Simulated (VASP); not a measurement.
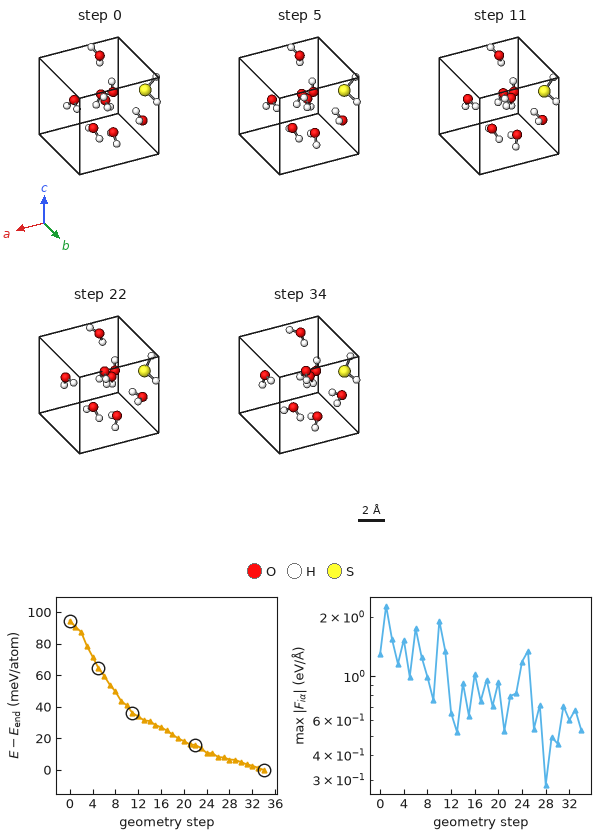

Frames of a relaxation of an amorphous cell of composition H18SO8, marked on the history of the run. The picture is a ball-and-stick view of the cell of the calculation, seen from a free direction.

The run lets the atoms move in a fixed cell.

All numbers below come from VASP 6.6.1, Kohn-Sham DFT of a periodic cell, PBE with D3(BJ), VASP PAW PBE potentials, recommended.

The input:
```
  PREC = Accurate
  ENCUT = 520
  EDIFF = 1E-6
  ISMEAR = -1
  SIGMA = 0.02
  LREAL = Auto
  LASPH = T
  NELM = 100
  ALGO = Normal
  ISIF = 2
  LWAVE = F
  LCHARG = F
  GGA = PE
  IVDW = 12
  IBRION = 2
  NSW = 35
  EDIFFG = -0.3
```

Run as
```bash
cat potpaw_PBE.64/O/POTCAR potpaw_PBE.64/H/POTCAR potpaw_PBE.64/S/POTCAR > POTCAR
mpirun -np 1 vasp_gam > vasp.out
```

**What happens along the run?**

The relaxation stopped without meeting its thresholds, so the last structure isn't shown to be converged. An O atom moves most: 0.77 Å along [2 −2 1]. Largest moves by element: O 0.77 Å, H 0.76 Å, S 0.35 Å. The cell doesn't change. Among the contacts that change: H–S 1.339 → 1.362 Å, H–O 0.969 → 0.987 Å. Bond angles that change, for instance: H–S–H 93.3° → 90.4°, H–O–H 104.0° → 101.7°. Over 34 geometry steps the energy falls by 94.7 meV per atom. The largest force component goes from 1.3 to 0.54 eV/Å. From step 0 to 5: an O atom moves most (0.20 Å), energy −29.9 meV per atom. From step 5 to 11: an O atom moves most (0.32 Å), energy −28.7 meV per atom. From step 11 to 22: an H atom moves most (0.27 Å), energy −20.3 meV per atom. From step 22 to 34: an H atom moves most (0.30 Å), energy −15.8 meV per atom.

Limits of the set-up: the periodic images lie only 6.9 Å apart, so the values are limited by the cell's size.

The PBE+D3(BJ) relaxation behind this (27 atoms in its input) lasted 13 min of wall time on one MPI rank of Intel Xeon Platinum 8488C (Sapphire Rapids). The host was shared with other jobs, which can slow a run.
